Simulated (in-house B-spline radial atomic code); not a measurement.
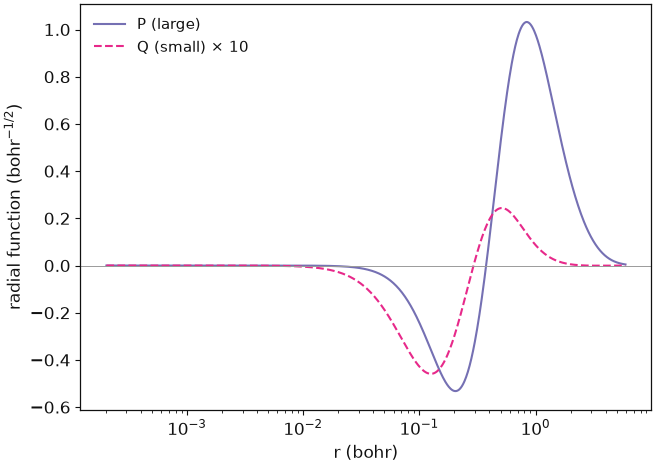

The Es²⁺ ion; electrons: [Rn] 5f11 (open shells shared over both j by 2j + 1). Computed with an in-house B-spline radial code: Dirac-Hartree-Fock, average of configuration, Fermi nucleus, basis-set limit.

The plot shows the large and small radial components of the 5f5/2 spinor.

Question: What does the plot show?

Answer: The spinor has κ = 3: the large component has l = 3 and 1 radial node (r = 0.375 bohr), the small one has l = 2. The small component carries 0.050 % of the norm; ⟨r⟩ = 1.10 bohr and the eigenvalue is −27.0 eV.

Run time: a run of the calculation behind this took 2.2 s of wall time on one thread (processor not recorded).
